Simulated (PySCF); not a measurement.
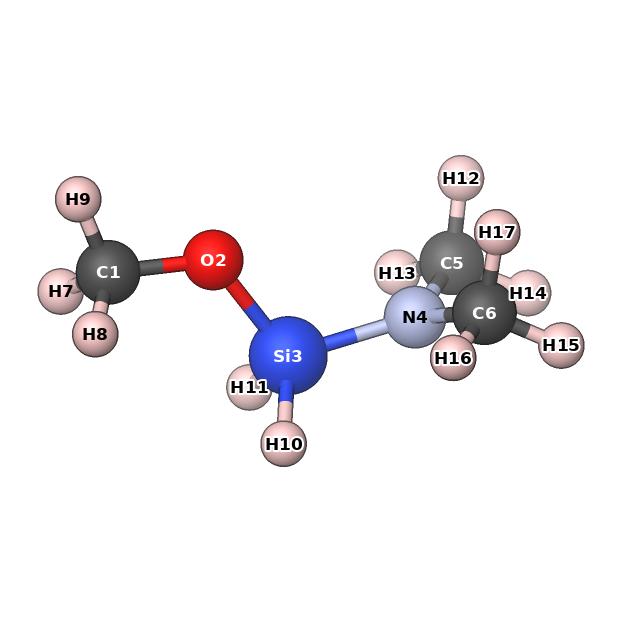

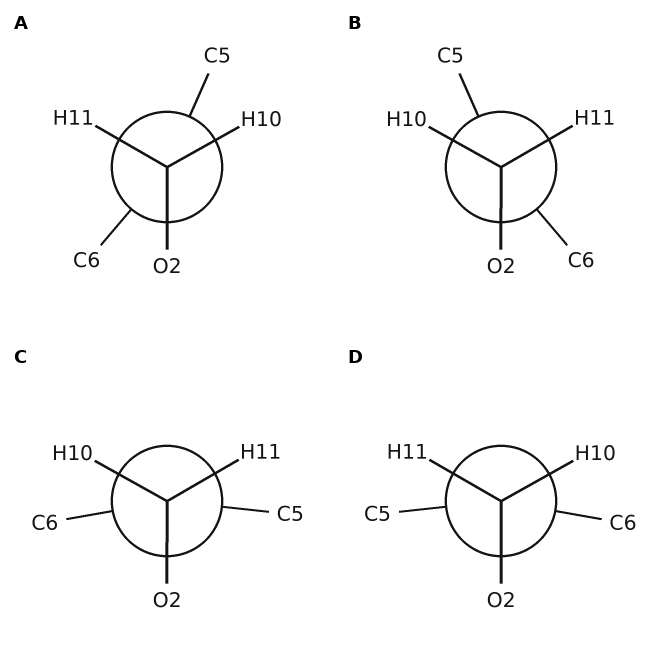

Depth is shown by fading: the farther an atom, the more it takes the colour of the background. Bonds that would overlap in a projection are set slightly apart. Computed geometry: PBE0-D3(BJ)/def2-SVP optimisation. No frequency run is at hand to confirm it as a minimum.

Which Newman projection shows the view along Si3–N4, with Si3 in front?

C. The torsion angle O2–Si3–N4–C5 is −84°, about perpendicular.

The PBE0-D3(BJ)/def2-SVP geometry optimisation behind this (17 atoms in its input) took 3.8 min of wall time on one thread (processor not recorded).
